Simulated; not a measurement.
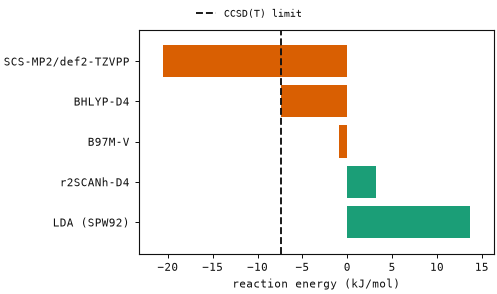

Electronic reaction energy of GeSiH₆O₂ (O[SiH](O)[GeH3]) + CH₆FNSi (CN[SiH2]F) → CH₈FGeNSi (C[N]([GeH3])[SiH2]F) + SiH₄O₂ (O[SiH2]O) (SMILES in brackets) at several levels (functionals in def2-TZVPP unless a basis is named), isolated molecules at PBE0-D4 triple-zeta geometries, minima by their frequencies, no zero-point or thermal terms. The line is frozen-core CCSD(T) at the basis limit (MP2 extrapolated from triple and quadruple zeta, plus CCSD(T) less MP2 in a smaller set). The distance of SCS-MP2/def2-TZVPP to the limit includes basis error. The limit lies 4.9 kJ/mol from CCSD(T)/def2-TZVPP, so the line itself is uncertain by a part of that.

### What range do the values span, the line included?

From −20.5 kJ/mol (SCS-MP2/def2-TZVPP) to 13.6 kJ/mol (LDA (SPW92)).

### Which level comes closest to the line (CCSD(T) limit), and which misses most?

Closest BHLYP-D4 (−7.4 kJ/mol), against −7.4 kJ/mol; farthest LDA (SPW92) (13.6 kJ/mol).

Caveats: no scalar relativity up to krypton; outer-core shells are correlated without core-valence functions, which makes the correlated values less sure; one conformer of each flexible molecule.
